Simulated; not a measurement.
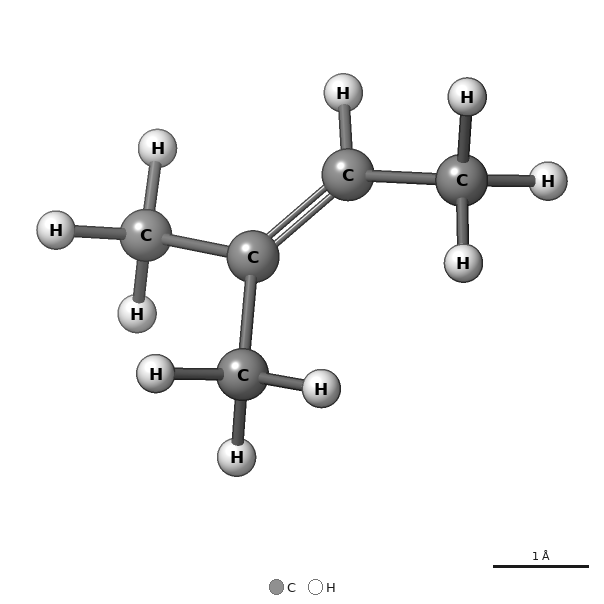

Starting geometry of the run.

Input file:

```yaml
crystal:
  periodic: [false, false, false]
  atoms:
    - {symbol: C, position_ang: [-1.627886, 0.175699, 1.331712]}
    - {symbol: C, position_ang: [-0.306732, -0.376038, 0.916891]}
    - {symbol: C, position_ang: [0.383278, -0.117773, -0.194495]}
    - {symbol: C, position_ang: [1.707004, -0.771879, -0.444364]}
    - {symbol: C, position_ang: [-0.060633, 0.814037, -1.277463]}
    - {symbol: H, position_ang: [-2.357501, -0.628269, 1.474819]}
    - {symbol: H, position_ang: [-1.547725, 0.695972, 2.291918]}
    - {symbol: H, position_ang: [-2.045023, 0.876742, 0.609022]}
    - {symbol: H, position_ang: [0.139189, -1.077728, 1.620119]}
    - {symbol: H, position_ang: [1.687951, -1.352905, -1.373149]}
    - {symbol: H, position_ang: [2.498048, -0.023059, -0.563113]}
    - {symbol: H, position_ang: [1.988691, -1.439984, 0.370858]}
    - {symbol: H, position_ang: [0.676230, 1.611721, -1.421503]}
    - {symbol: H, position_ang: [-0.131986, 0.283301, -2.233103]}
    - {symbol: H, position_ang: [-1.024804, 1.279264, -1.078949]}
basis:
  gaussian: {orbitals: def2-SVP}
hamiltonian: {xc: {name: revPBE}, dispersion: d3bj}
md: {timestep: 1 fs, n_steps: 50, ensemble: nve, temperature: 700, initial_velocities: maxwell_boltzmann, seed: 947}
```

It was started with:

```sh
dft run in.yaml --threads 4 --pin off --events-out ev --progress --plain --max-ram 10444MiB
```

Output (its end):

```
mean field -5342.06468087 eV, -196.3172560405 hartree, gradient 2.2e-5 eV, S^2 0.000000; 1 other end points of the search recorded, 0 dependent functions left out
the calculation of the forces begins
reference -5342.06472394 eV, -196.3172576233 hartree; 20, 20 occupied and 100, 100 virtual orbitals, 1370 factors
md step    50: t =    50.00 fs  T =   447.1 K  F+E_penalty+E_count = -5342.81398513 eV  E_kin = 0.751256 eV  conserved = -5342.06272915 eV  (28 SCF iters, 3 dispersion substeps)
Total energy: -5342.81402820 eV, -196.3447940471 hartree
Atom 0 at    -1.625950     0.177721     1.324036 Å, force    -1.592576    -0.082481     0.175864 eV/Å
Atom 1 at    -0.347570    -0.472639     0.924527 Å, force     0.727595     0.580294    -0.702565 eV/Å
Atom 2 at     0.362729    -0.127650    -0.194689 Å, force    -0.134822    -0.243314     0.236256 eV/Å
Atom 3 at     1.698976    -0.801190    -0.477330 Å, force     0.816133    -0.701601     0.675977 eV/Å
Atom 4 at    -0.011281     0.912942    -1.248029 Å, force    -0.518384     1.946751     0.071363 eV/Å
Atom 5 at    -1.846502     0.076028     2.420418 Å, force     0.371343     0.209601    -0.297063 eV/Å
Atom 6 at    -1.605424     1.278793     1.057710 Å, force    -0.381529    -0.765690     0.138771 eV/Å
Atom 7 at    -2.557934    -0.350708     0.869888 Å, force     1.047785     0.823795     0.153234 eV/Å
Atom 8 at     0.133827    -1.175790     1.624994 Å, force    -0.151350    -0.181079    -0.073343 eV/Å
Atom 9 at     1.654180    -1.525868    -1.354880 Å, force    -0.045931     0.535213     0.537022 eV/Å
Atom 10 at     2.509018    -0.042364    -0.730199 Å, force    -0.549199    -0.515355     0.199507 eV/Å
Atom 11 at     2.051800    -1.411773     0.451980 Å, force    -0.402315     0.808917    -1.296793 eV/Å
Atom 12 at     0.540037     1.933638    -1.012411 Å, force    -0.245992    -1.673205    -0.564142 eV/Å
Atom 13 at     0.315593     0.499212    -2.248907 Å, force    -0.242546     0.670336     0.440996 eV/Å
Atom 14 at    -1.095523     1.359279    -1.336786 Å, force     1.301787    -1.412182     0.304917 eV/Å
Dipole moment:     0.005981     0.049991    -0.029704 e Å
```

Self-consistency was reached.

A run of the calculation behind this (15 atoms in its input) took 61 s on 4 threads of Arm Neoverse V1. The host was shared, and the program was a development build.
